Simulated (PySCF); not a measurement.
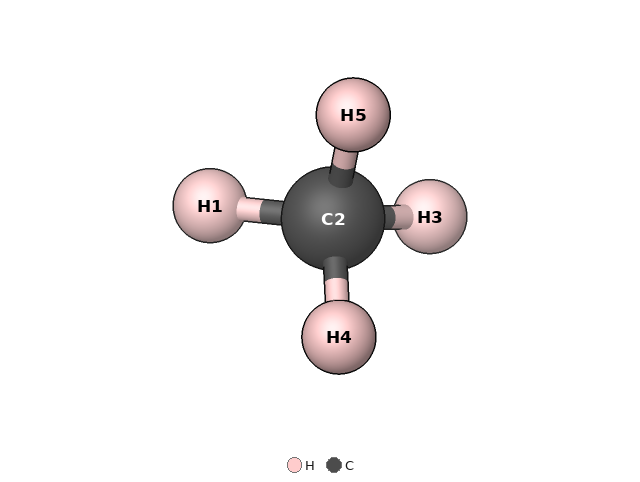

The atoms are numbered. The geometry was computed by an optimisation with PBE0-D4/def2-TZVP. No frequency run is at hand to confirm it as a minimum.

Give the bond lengths.

```tsv
bond	length (Å)
H1–C2	1.090
C2–H3	1.090
C2–H4	1.090
C2–H5	1.090
```

The PBE0-D4/def2-TZVP relaxation behind this (5 atoms in its input) took 2.3 s on 4 threads of Intel Xeon Platinum 8581C. The host was shared with other jobs, which can slow a run.
